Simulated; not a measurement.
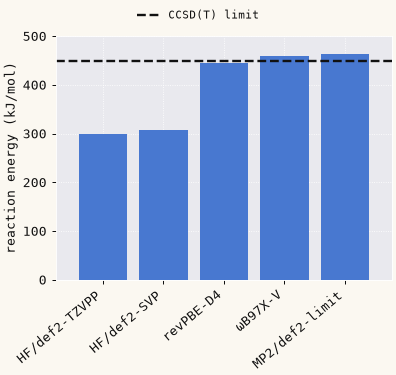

Electronic reaction energy of C₆H₇N (Cc1ccncc1) → CH₂ ([CH2]) [triplet] + C₅H₅N (c1ccncc1) (SMILES in brackets) at several levels (functionals in def2-TZVPP unless a basis is named), isolated molecules at PBE0-D4 triple-zeta geometries, minima by their frequencies, no zero-point or thermal terms. The line is frozen-core CCSD(T) at the basis limit (MP2 extrapolated from triple and quadruple zeta, plus CCSD(T) less MP2 in a smaller set). The distance of HF/def2-SVP to the limit includes basis error. The limit lies 10.7 kJ/mol from CCSD(T)/def2-TZVPP, so the line itself is uncertain by a part of that.

### What range do the values span, the line included?

From 298.9 kJ/mol (HF/def2-TZVPP) to 463.0 kJ/mol (MP2/def2-limit).

### What do zero-point energy and temperature add?

Zero-point change −26.4 kJ/mol; at 298.15 K and 1 bar the CCSD(T) limit plus thermal terms gives an enthalpy of reaction of 427.0 and a free energy of 384.3 kJ/mol (harmonic PBE0-D4 modes, ideal gas).

Known limits of this run: other spin states of the triplet species weren't compared here.
